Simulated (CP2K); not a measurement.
**GeNH3 (SMILES [NH2][GeH]): MNDO**

What is the vertical singlet–triplet gap of GeNH3 at MNDO? 

Program for the calculation: CP2K 2026.2.

## (1) The molecule

GeNH3 has 5 atoms, charge 0, and is taken as a singlet. As SMILES, `[NH2][GeH]`. The coordinates come from a PBE0-D4/def2-TZVP relaxation. This is one conformer, not always the lowest.

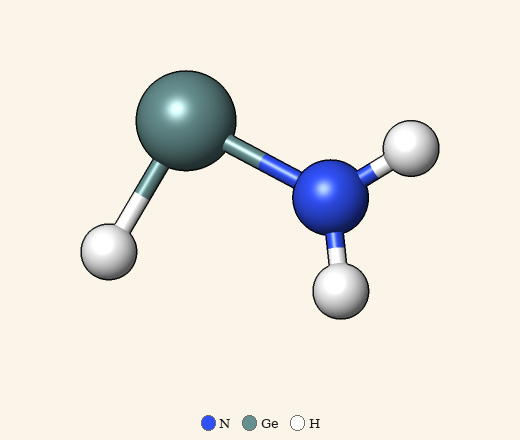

The structure, seen from a chosen angle (nitrogen blue, germanium teal, hydrogen white).

## (2) The energy at MNDO

The input, qs.inp:

```
&GLOBAL
    PROJECT_NAME qs
    RUN_TYPE ENERGY
    PRINT_LEVEL MEDIUM
&END GLOBAL

&FORCE_EVAL
    METHOD QS
    &DFT
        ! Quickstep
        &QS
            METHOD MNDO
            EPS_DEFAULT 1.0E-10
            &SE
                &COULOMB
                    CUTOFF [angstrom] 50
                    RC_RANGE [angstrom] 0
                &END COULOMB
                &EXCHANGE
                    CUTOFF [angstrom] 50
                    RC_RANGE [angstrom] 0
                &END EXCHANGE
            &END SE
        &END QS
        &POISSON
            PERIODIC NONE
            POISSON_SOLVER ANALYTIC
        &END POISSON
        &SCF
            SCF_GUESS ATOMIC
            EPS_SCF 1.0E-07
            MAX_SCF 80
            &DIAGONALIZATION
                ALGORITHM STANDARD
            &END DIAGONALIZATION
            &MIXING
                METHOD DIRECT_P_MIXING
                ALPHA 0.4
            &END MIXING
        &END SCF
        &PRINT
            &MOMENTS
                PERIODIC F
                REFERENCE COM
                MAX_MOMENT 1
            &END MOMENTS
            &MO ON
                ENERGIES T
                OCCUPATION_NUMBERS T
                NDIGITS 6
                &EACH
                    QS_SCF 0
                &END EACH
                ADD_LAST NUMERIC
            &END MO
            &HIRSHFELD OFF
            &END HIRSHFELD
        &END PRINT
    &END DFT
    &SUBSYS
        &CELL
            ABC 10 11.3 9
            PERIODIC NONE
        &END CELL
        &COORD
            N     -0.084100    -0.602200     0.097400
            Ge     0.988800     0.853400     0.259800
            H      0.180600    -1.502000     0.465300
            H     -0.985000    -0.620100    -0.352500
            H     -0.050300     1.797200    -0.511300
        &END COORD
        &TOPOLOGY
            &CENTER_COORDINATES
            &END CENTER_COORDINATES
        &END TOPOLOGY
    &END SUBSYS
&END FORCE_EVAL
```

Command:

```
$ OMP_NUM_THREADS=1 cp2k.psmp -i qs.inp -o qs.out
```

The log of the run, shortened:

```text
CP2K| version string:                                       CP2K version 2026.2
[...]
 GLOBAL| Method name                                                        CP2K
[...]
 GLOBAL| Run type                                                         ENERGY
[...]
                             - Atoms:                                          5
[...]
                             - Spherical basis functions:                     11
[...]
 Number of electrons:                                                         12
[...]
     1 P_Mix/Diag. 0.40E+00    0.0     0.79167705        -9.2758796783 -9.28E+00
[...]
    20 DIIS/Diag.  0.68E-07    0.0     0.00000009       -12.0805314643  4.80E-14
  *** SCF run converged in    20 steps ***
  Core-core repulsion energy [eV]:                            358.22553971343302
  Core Hamiltonian energy [eV]:                              -524.77405631378917
  Two-electron integral energy [eV]:                         -324.35892453336589
  Electronic energy [eV]:                                    -686.95351858047218
  Total energy [eV]:                                         -328.72797886703916
  Atomic reference energy [eV]:                               330.09327255295949
  Heat of formation [kcal/mol]:                                31.48442284326081
[...]
 SE_DIPOLE| Moment [Debye]         -0.65071085       0.71581493      -0.51583687
 SE_DIPOLE| Derivative [a.u.]       0.00000000       0.00000000       0.00000000
 ENERGY| Total FORCE_EVAL ( QS ) energy [hartree]            -12.080531464328141
[...]
```

It took 0.86 s on 1 thread of AMD EPYC 9R45 (Zen 5), shared host; peak memory 0.19 GiB.

## (3) The triplet

The input, molecule.inp:

```
&GLOBAL
  PROJECT_NAME molecule
  RUN_TYPE ENERGY
  PRINT_LEVEL MEDIUM
&END GLOBAL

&FORCE_EVAL
  METHOD Quickstep
  &DFT
    MULTIPLICITY 3
    UKS T
    &QS
      METHOD MNDO
      EPS_DEFAULT 1.0E-10
      &SE
        &COULOMB
          CUTOFF [angstrom] 50
          RC_RANGE [angstrom] 0
        &END COULOMB
        &EXCHANGE
          CUTOFF [angstrom] 50
          RC_RANGE [angstrom] 0
        &END EXCHANGE
      &END SE
    &END QS
    &POISSON
      PERIODIC NONE
      POISSON_SOLVER ANALYTIC
    &END POISSON
    &SCF
      SCF_GUESS ATOMIC
      EPS_SCF 1.0E-07
      MAX_SCF 150
      ADDED_MOS 2
      &DIAGONALIZATION
        ALGORITHM STANDARD
      &END DIAGONALIZATION
      &MIXING
        METHOD DIRECT_P_MIXING
        ALPHA 0.4
      &END MIXING
    &END SCF
    &PRINT
      &MOMENTS
        PERIODIC F
        REFERENCE COM
        MAX_MOMENT 1
      &END MOMENTS
      &MO ON
        ENERGIES T
        OCCUPATION_NUMBERS T
        NDIGITS 6
        &EACH
          QS_SCF 0
        &END EACH
        ADD_LAST NUMERIC
      &END MO
      &HIRSHFELD OFF
      &END HIRSHFELD
    &END PRINT
  &END DFT
  &SUBSYS
    &CELL
      ABC 10 11.3 9
      PERIODIC NONE
    &END CELL
    &COORD
      N     -0.084100    -0.602200     0.097400
      Ge     0.988800     0.853400     0.259800
      H      0.180600    -1.502000     0.465300
      H     -0.985000    -0.620100    -0.352500
      H     -0.050300     1.797200    -0.511300
    &END COORD
    &TOPOLOGY
      &CENTER_COORDINATES
      &END CENTER_COORDINATES
    &END TOPOLOGY
  &END SUBSYS
&END FORCE_EVAL
```

Command:

```
$ OMP_NUM_THREADS=1 cp2k.psmp -i molecule.inp -o molecule.out
```

The log of the run, shortened:

```text
CP2K| version string:                                       CP2K version 2026.2
[...]
 GLOBAL| Method name                                                        CP2K
[...]
 GLOBAL| Run type                                                         ENERGY
[...]
                             - Atoms:                                          5
[...]
                             - Spherical basis functions:                     11
[...]
 Number of electrons:                                                          7
[...]
     1 P_Mix/Diag. 0.40E+00    0.0     0.42740627        -9.2758796783 -9.28E+00
[...]
    22 DIIS/Diag.  0.67E-07    0.0     8.4511E-09       -12.0488832853 -1.56E-13
  *** SCF run converged in    22 steps ***
  Core-core repulsion energy [eV]:                            358.22553971343302
  Core Hamiltonian energy [eV]:                              -523.55924240571278
  Two-electron integral energy [eV]:                         -325.06617085154897
  Electronic energy [eV]:                                    -686.09232783148730
  Total energy [eV]:                                         -327.86678811805422
  Atomic reference energy [eV]:                               330.09327255295949
  Heat of formation [kcal/mol]:                                51.34395487608361
[...]
 SE_DIPOLE| Moment [Debye]         -1.87967596      -0.05108417      -0.93632139
 SE_DIPOLE| Derivative [a.u.]       0.00000000       0.00000000       0.00000000
 ENERGY| Total FORCE_EVAL ( QS ) energy [hartree]            -12.048883285259974
[...]
```

It took 0.86 s on 1 thread of AMD EPYC 9R45 (Zen 5), shared host; peak memory 0.19 GiB.

## (4) Results

At MNDO:

| quantity | value |
| --- | --- |
| singlet: total energy | -12.08053 Eh |
| singlet: dipole moment | 1.10 D |
| singlet: HOMO energy | -7.45 eV |
| singlet: heat of formation | 31.5 kcal/mol |
| triplet: total energy | -12.04888 Eh |
| triplet: dipole moment | 2.10 D |
| triplet: HOMO energy (highest over α and β) | -6.56 eV |
| triplet: LUMO energy (lowest over α and β) | 0.10 eV |
| triplet: heat of formation | 51.3 kcal/mol |
| vertical energy of the triplet above the singlet | 0.861 eV |

**Reading.** At this shape the triplet lies 0.86 eV (83.1 kJ/mol) above the singlet.
